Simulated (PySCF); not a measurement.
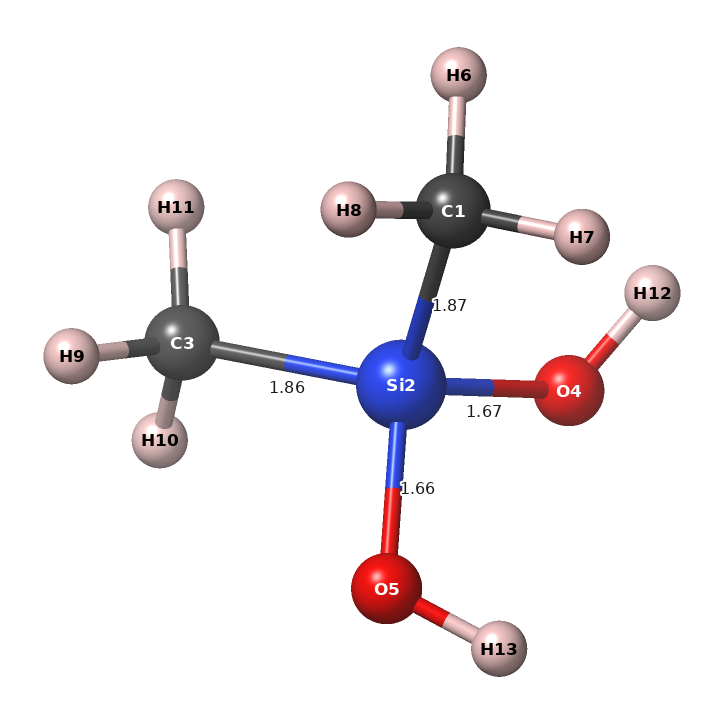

The numbers beside the sticks are distances in Å. Sticks don't show bond order. Computed geometry: PBE0-D3(BJ)/def2-SVP optimisation. No frequency run is at hand to confirm it as a minimum.

Which of the marked bonds are single, double, triple or aromatic?

C1–Si2 single; Si2–C3 single; Si2–O4 single; Si2–O5 single.

Write the SMILES.

C[Si](C)(O)O

Timing: the PBE0-D3(BJ)/def2-SVP geometry optimisation behind this (13 atoms in its input) took 50 s on one thread (processor not recorded).
